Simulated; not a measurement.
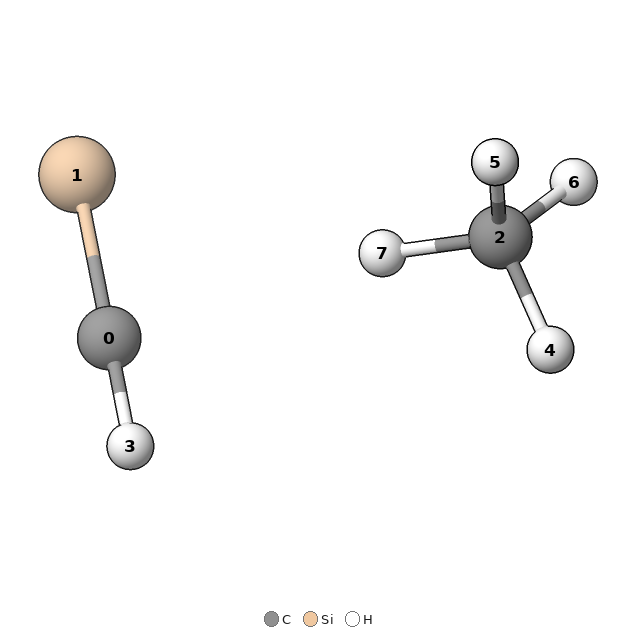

The picture shows the input geometry. Atoms are numbered from 0, in the order of the input.

Input:

```yaml
crystal:
  periodic: [false, false, false]
  atoms:
    - {symbol: C, position_ang: [-1.579538, 0.555412, -1.093677]}
    - {symbol: Si, position_ang: [-0.637140, 1.830530, -1.598706]}
    - {symbol: C, position_ang: [1.010125, -1.041404, 1.005146]}
    - {symbol: H, position_ang: [-2.203415, -0.286502, -0.761510]}
    - {symbol: H, position_ang: [0.629095, -2.072333, 1.140288]}
    - {symbol: H, position_ang: [1.079451, -0.543286, 1.991052]}
    - {symbol: H, position_ang: [2.015056, -1.080006, 0.543352]}
    - {symbol: H, position_ang: [0.325238, -0.465530, 0.344517]}
basis:
  gaussian: {orbitals: def2-TZVPD}
total_charge: -1
hamiltonian: {xc: pbe0, dispersion: d4}
relax: {f_tol: 0.005, max_steps: 200}
```

It was started with:

```sh
dft run in.yaml --threads 2 --pin off --events-out ev --progress --plain --max-ram 4352MiB
```

Result (its end):

```
899 factors; their error is unknown
mean field -10026.17692657 eV, -368.4552060647 hartree, gradient 7.1e-6 eV, S^2 0.000000; 1 other end points of the search recorded, 0 dependent functions left out
the calculation of the forces begins
reference -10026.17696538 eV, -368.4552074909 hartree; 16, 16 occupied and 146, 146 virtual orbitals, 899 factors
Total energy: -10026.28087007 eV, -368.4590259178 hartree
Atom 0 at    -1.609780     0.589824    -1.128806 Å, force     0.000084     0.004197    -0.002681 eV/Å
Atom 1 at    -0.760280     1.876632    -1.683113 Å, force     0.000105    -0.001549     0.000994 eV/Å
Atom 2 at     1.035998    -1.061756     1.029192 Å, force    -0.000976    -0.000922    -0.000024 eV/Å
Atom 3 at    -2.176958    -0.257163    -0.767126 Å, force    -0.000106    -0.002709     0.001759 eV/Å
Atom 4 at     0.616203    -2.064602     1.131907 Å, force     0.000084    -0.000821     0.000297 eV/Å
Atom 5 at     1.095090    -0.592896     2.013320 Å, force     0.000056     0.000568     0.001255 eV/Å
Atom 6 at     2.038442    -1.132984     0.602736 Å, force     0.000783     0.000156    -0.000700 eV/Å
Atom 7 at     0.400156    -0.460174     0.372352 Å, force    -0.000030     0.001079    -0.000900 eV/Å
Dipole moment:     0.566939    -0.656300     0.670064 e Å
```

Timing: the PBE0-D4/def2-TZVPD run behind this (8 atoms in its input) took 24 s on 2 threads of Arm Neoverse V2. The host was shared, and the program was a development build.
